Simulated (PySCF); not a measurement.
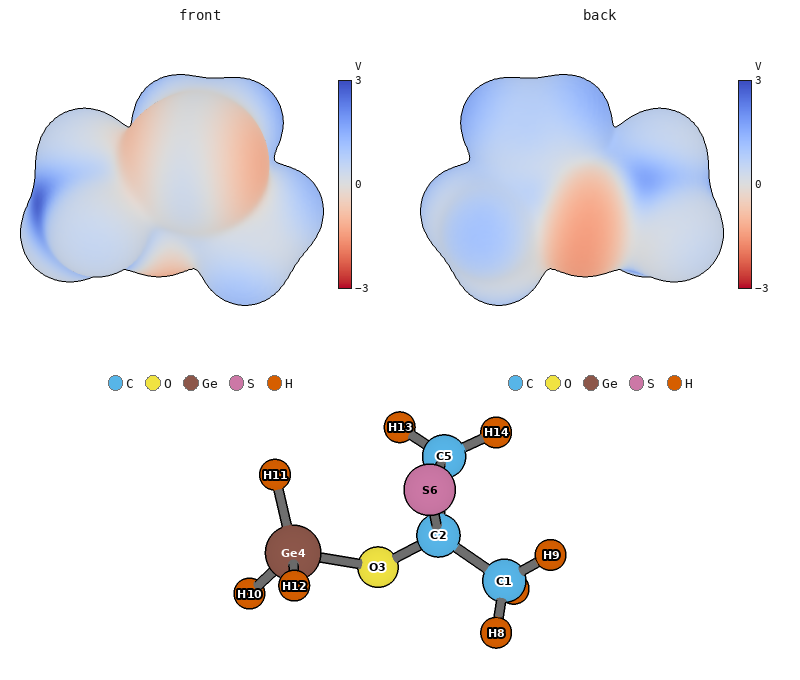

*C3H8GeOS (SMILES C[C@]1([O][GeH3])CS1). The molecular electrostatic potential painted on the density surface at 0.004 e/bohr³, seen from the front and from behind; the colour scale runs from red (negative) to blue (positive). The bare structure is drawn below in the same view.*

Geometry: GFN2-xTB.

Level of theory: PBE0/def2-SVPD, SCF density, gas phase (PySCF 2.14.0).

```xyz
14

C    -1.7153   -0.9496   -0.0152
C    -0.4960   -0.0712    0.0852
O     0.6611   -0.7735    0.2057
Ge    2.1952   -0.1884   -0.4753
C    -0.5945    1.2542    0.7387
S    -0.4349    1.3595   -1.0539
H    -1.8200   -1.5181    0.9080
H    -1.5951   -1.6482   -0.8405
H    -2.6059   -0.3491   -0.1778
H     3.0732   -1.2603    0.0738
H     2.5354    1.1657    0.0736
H     2.0856   -0.2023   -1.9659
H     0.2635    1.6012    1.3024
H    -1.5530    1.5795    1.1191
```

Q: Which sites attract a positive test charge, and which a negative one?

A: A positive charge is drawn to the negative regions and a negative charge to the positive ones. The most negative region (about −1.4 V) lies over O3, the most positive (about +2.4 V) over Ge4. O3 is a likely acceptor of a hydrogen bond.

Q: What dipole moment does the calculation give?

A: Its dipole moment is 0.87 D.

The TDDFT PBE0/def2-SVPD run behind this (14 atoms in its input) took 76 s on one thread of Arm Neoverse N1, with a peak memory of 0.84 GiB. The host was shared with other jobs.
